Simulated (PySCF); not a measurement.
Geometry relaxation of CH9NSn2

The run: geometry relaxation of CH9NSn2 ((H3Sn)2NMe). Method and program: PBE0-D3(BJ)/def2-SVP geometry optimisation from the GFN2-xTB point and Hessian, gas phase (PySCF 2.14.0).

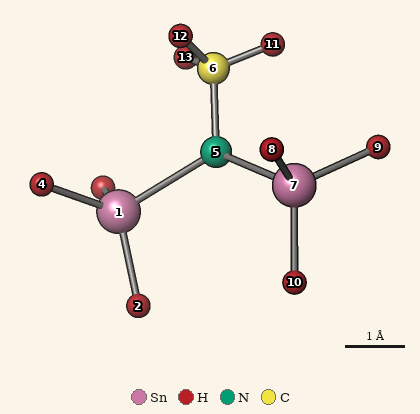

The starting structure (ball-and-stick view, seen at a tilt; atoms are numbered from 1 in the order of the input). Sticks mark near contacts.

### Key numbers

```tsv
quantity	value
outcome	converged
total energy	−526.619563 hartree
hardware	1 CPU thread, shared host
wall time	49 s
peak memory	0.6 GiB
```

### Input
```
{"job": {"xc": "PBE0", "basis": "def2-SVP", "kind": "refine"}, "charge": 0, "multiplicity": 1}
Sn    -0.127706    -0.793484     1.767904
H      1.349134    -1.474063     2.069114
H     -1.373756    -1.881731     1.835109
H     -0.428528     0.470326     2.814978
N     -0.110842    -0.190618    -0.147410
C     -1.375348     0.303544    -0.648710
Sn     1.510860     0.455375    -1.140195
H      1.709284     2.105804    -0.997164
H      1.196992     0.066995    -2.718974
H      2.810677    -0.353988    -0.515344
H     -1.381674     0.280545    -1.739579
H     -1.586516     1.329014    -0.331309
H     -2.191335    -0.331561    -0.300530
```

The first line tells a small driver script what to run in PySCF; the rest is the geometry in Å.

Run as:
```bash
OMP_NUM_THREADS=1 python <driver script> task.json out
```

### Log
```
step      E/eV     max force
  0    -14329.84001   0.9565
  1    -14330.03314   0.2849
  2    -14330.04673   0.1372
  3    -14330.04804   0.0345
  4    -14330.04821   0.0066
```

### Trajectory as extended XYZ (Å, eV, eV/Å), 5 frames, from step=0 to step=4
```
13
Properties=species:S:1:pos:R:3:forces:R:3 step=0 energy=-14329.84001
Sn   -0.1277   -0.7935    1.7679    0.0780   0.0640  -0.0760
H     1.3491   -1.4741    2.0691    0.8110  -0.3730   0.1830
H    -1.3738   -1.8817    1.8351   -0.7060  -0.6360   0.1090
H    -0.4285    0.4703    2.8150   -0.1410   0.6300   0.5160
N    -0.1108   -0.1906   -0.1474   -0.2540  -0.0020  -0.1410
C    -1.3753    0.3035   -0.6487    0.5030  -0.1480   0.2190
Sn    1.5109    0.4554   -1.1402   -0.0340  -0.0220   0.1190
H     1.7093    2.1058   -0.9972    0.1000   0.8180   0.0800
H     1.1970    0.0670   -2.7190   -0.1170  -0.1950  -0.9280
H     2.8107   -0.3540   -0.5153    0.7260  -0.4350   0.3370
H    -1.3817    0.2805   -1.7396   -0.1880   0.0210  -0.4960
H    -1.5865    1.3290   -0.3313   -0.2890   0.4840   0.0430
H    -2.1913   -0.3316   -0.3005   -0.4890  -0.2060   0.0360
13
Properties=species:S:1:pos:R:3:forces:R:3 step=1 energy=-14330.03314
Sn   -0.1237   -0.7917    1.7788   -0.0210  -0.0230   0.0380
H     1.3907   -1.5084    2.0630    0.1640  -0.0710   0.0110
H    -1.4109   -1.9016    1.9258   -0.1110  -0.1000   0.0210
H    -0.3771    0.5064    2.8710   -0.0170   0.1090   0.0490
N    -0.1470   -0.1936   -0.1688    0.2500  -0.0120   0.1360
C    -1.4095    0.2949   -0.6718    0.0850  -0.0140   0.0420
Sn    1.5205    0.4621   -1.1395    0.0220   0.0100  -0.0420
H     1.7658    2.1500   -0.9592   -0.0080   0.1180   0.0330
H     1.2520    0.1129   -2.7877   -0.0160  -0.0290  -0.1470
H     2.8417   -0.3933   -0.4990    0.1260  -0.0990   0.0790
H    -1.4186    0.2670   -1.7720   -0.1400   0.0120  -0.1770
H    -1.6495    1.3296   -0.3668   -0.1160   0.1480  -0.0020
H    -2.2329   -0.3481   -0.3258   -0.2180  -0.0480  -0.0400
13
Properties=species:S:1:pos:R:3:forces:R:3 step=2 energy=-14330.04673
Sn   -0.1142   -0.7886    1.7854    0.0160   0.0010   0.0360
H     1.4163   -1.5219    2.0194   -0.0240  -0.0010   0.0050
H    -1.4200   -1.8902    1.9629    0.0220   0.0090  -0.0100
H    -0.3199    0.5251    2.8828   -0.0070  -0.0130   0.0050
N    -0.1507   -0.1558   -0.1545   -0.1200   0.0080  -0.0660
C    -1.4289    0.2874   -0.6862    0.0270   0.0420   0.0340
Sn    1.5295    0.4660   -1.1324    0.0340   0.0150   0.0010
H     1.7976    2.1545   -0.9128    0.0050   0.0000  -0.0130
H     1.2723    0.1418   -2.7992    0.0010  -0.0060   0.0220
H     2.8290   -0.4320   -0.4693   -0.0090   0.0080  -0.0190
H    -1.4415    0.2442   -1.7922    0.0070  -0.0010   0.0240
H    -1.7143    1.3253   -0.4051    0.0250  -0.0710  -0.0160
H    -2.2541   -0.3696   -0.3508    0.0230   0.0100  -0.0030
13
Properties=species:S:1:pos:R:3:forces:R:3 step=3 energy=-14330.04804
Sn   -0.1172   -0.7972    1.7859    0.0150  -0.0010  -0.0310
H     1.4245   -1.4955    2.0407    0.0020   0.0040  -0.0010
H    -1.3873   -1.9406    1.9285   -0.0180  -0.0150   0.0020
H    -0.3863    0.4946    2.8911   -0.0030   0.0170   0.0210
N    -0.1495   -0.1471   -0.1507    0.0090  -0.0020   0.0030
C    -1.4236    0.3112   -0.6723   -0.0070  -0.0170  -0.0100
Sn    1.5317    0.4588   -1.1412   -0.0090  -0.0180   0.0220
H     1.7878    2.1537   -0.9763    0.0060   0.0150   0.0000
H     1.2758    0.0816   -2.7946   -0.0040  -0.0040  -0.0200
H     2.8381   -0.4157   -0.4633   -0.0040   0.0050   0.0010
H    -1.4420    0.2763   -1.7783    0.0040   0.0000   0.0090
H    -1.6973    1.3469   -0.3826   -0.0020   0.0110   0.0040
H    -2.2534   -0.3408   -0.3392    0.0110   0.0050  -0.0010
13
Properties=species:S:1:pos:R:3:forces:R:3 step=4 energy=-14330.04821
Sn   -0.1183   -0.8000    1.7851    0.0040   0.0010   0.0010
H     1.4278   -1.4897    2.0376    0.0000   0.0010   0.0000
H    -1.3830   -1.9525    1.9192   -0.0030  -0.0010   0.0010
H    -0.3965    0.4830    2.9020    0.0000  -0.0030  -0.0040
N    -0.1494   -0.1405   -0.1476    0.0040   0.0020   0.0040
C    -1.4231    0.3174   -0.6700   -0.0020  -0.0030  -0.0030
Sn    1.5312    0.4572   -1.1424    0.0000  -0.0030   0.0010
H     1.7868    2.1549   -0.9962    0.0000   0.0020   0.0000
H     1.2777    0.0626   -2.7934   -0.0010   0.0000  -0.0040
H     2.8377   -0.4077   -0.4539    0.0020  -0.0010   0.0020
H    -1.4413    0.2807   -1.7755    0.0000  -0.0010  -0.0010
H    -1.6956    1.3539   -0.3816   -0.0020   0.0060   0.0020
H    -2.2528   -0.3333   -0.3355   -0.0020  -0.0020   0.0010
```

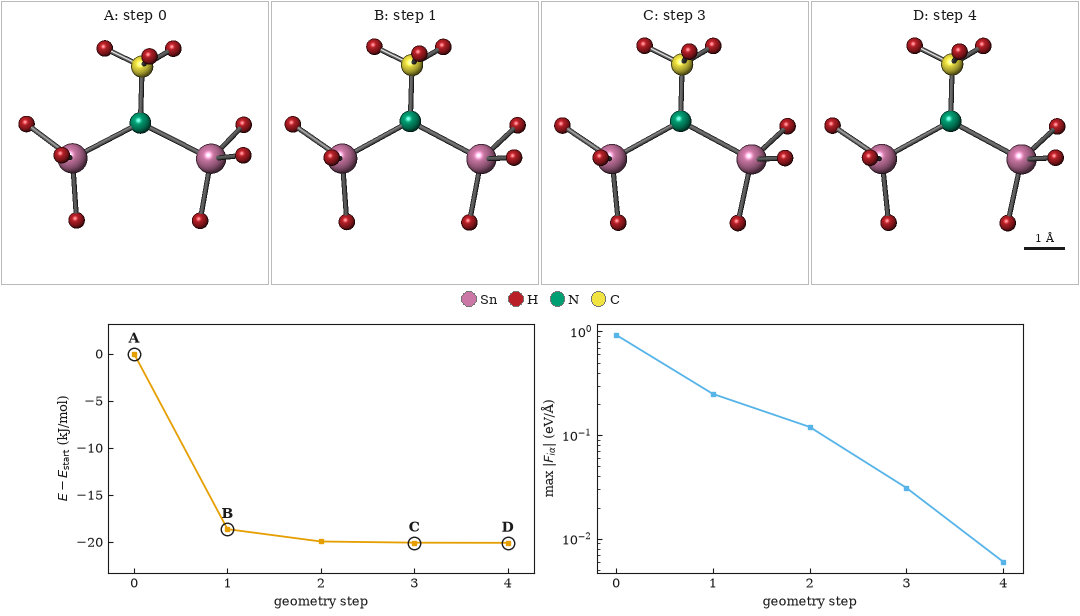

Frames of the relaxation (ball-and-stick view, seen at a tilt) above the curves, on which the letters mark them (steps are counted from 0).

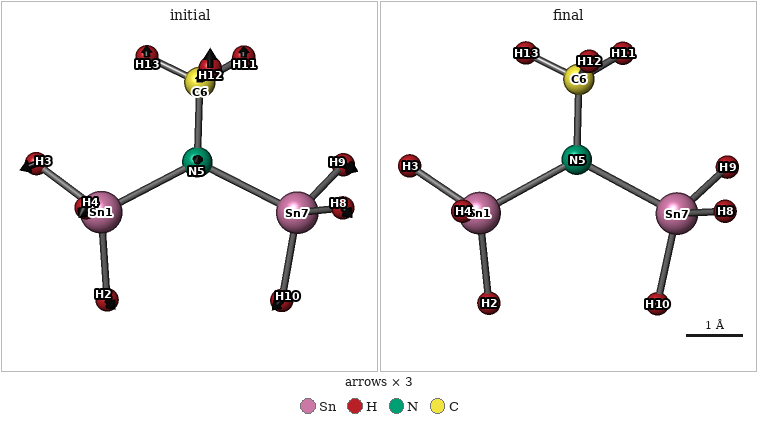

Before (left) and after (right) the relaxation, at one scale (ball-and-stick view, seen at a tilt). The black arrows give the displacements, magnified 3 times. The atom that moves furthest after the best rigid fit is H12 (0.12 Å). Largest moves by element: H 0.12 Å, N 0.06 Å, C 0.05 Å, Sn 0.02 Å. Among the contacts that change: Sn1–H3 1.656 → 1.716 Å, Sn1–H2 1.654 → 1.712 Å, Sn1–H4 1.669 → 1.724 Å, N5–Sn7 2.008 → 2.042 Å. Among the angles that change: Sn1–N5–Sn7 125.1° → 122.9°, H3–Sn1–N5 104.0° → 106.2°. The energy falls by 20.1 kJ/mol in 4 geometry steps. Largest force component: 0.93 eV/Å at the start, 0.006 eV/Å at the end. (Atoms are counted from 1 in the order of the input.)

Hardware: one thread of Arm Neoverse V2. The machine was shared with other jobs.
